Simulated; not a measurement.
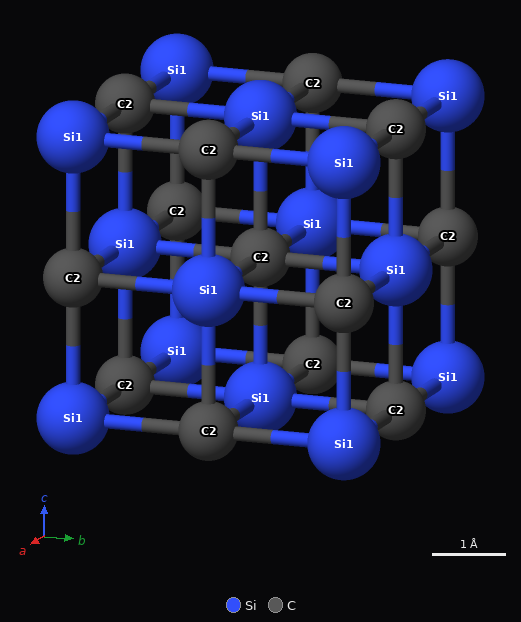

Fig. 1: The input geometry (ball-and-stick view of the cell 4 times as large as that of the calculation, set on its symmetry axes, seen slightly off an axis; atoms are numbered from 1 in the order of the input). An atom can appear more than once, as a periodic image. Near neighbours in the periodic cell (some may lie outside the picture): Si has 6 C at 2.01 Å; C has 6 Si at 2.01 Å.

SiC: single-point calculation

System: SiC (2 atoms in the cell).
Method: DFT, PBE, plane waves, PAW.

The structure was built on a prototype by a generator. The geometry comes from this level: r2SCAN. It belongs to a series of runs on one base structure; here: scf.n_extra_bands = 0.

## Input
```yaml
crystal:
  lattice:
    - [0.0, 2.0138687949, 2.0138687949]
    - [2.0138687949, 0.0, 2.0138687949]
    - [2.0138687949, 2.0138687949, 0.0]
  atoms:
    - { symbol: Si, position: [0.0, 0.0, 0.0] }
    - { symbol: C, position: [0.5, 0.5, 0.5] }
kpoints:
  mp_grid: { grid: [8, 8, 8] }
hamiltonian:
  xc: pbe
scf:
  occupations: { method: fermi_dirac, width: 0.02 }
  n_extra_bands: 0
output:
  forces: true
  stress: true
  eigenvalues: true
```

Hardware: 4 threads of Arm Neoverse N1, 112 GiB of memory available, shared host.

Run as:
```bash
dft run input.yaml --threads 4 --pin off --max-ram 3686MiB --backend cpu --events-out ev --progress --plain --runs-dir out
```

## Output
```
Error: inconsistent input (scf.n_extra_bands, scf.occupations.method): n_bands = 4 leaves no empty band above the 4 bands per channel that the deck's 8 electrons occupy, and the occupations search for the Fermi level (a smearing at a finite width, or tetrahedra): a level found among occupied bands alone can fill a metal as an insulator; raise scf.n_extra_bands until at least 5 bands are solved (omitted, it auto-derives to 8) (see scf.n_extra_bands in the input reference)
```

## What the run reported

- outcome: refused by the program
- space group (tolerance 0.01 Å): Fm-3m (225)

Settings chosen away from the usual ones: scf.n_extra_bands = 0. The program refused the input: “inconsistent input (scf.n_extra_bands, scf.occupations.method): n_bands = 4 leaves no empty band above the 4 bands per channel that the deck's 8 electrons occupy, and the occupations search for the Fermi level (a smearing at a finite width, or tetrahedra): a level found among occupied bands alone can fill a metal as an insulator …”

The run behind this (2 atoms in its input) lasted 0.06 s of wall time on 4 threads of Arm Neoverse N1. The machine was shared with other jobs. The program was a development build.
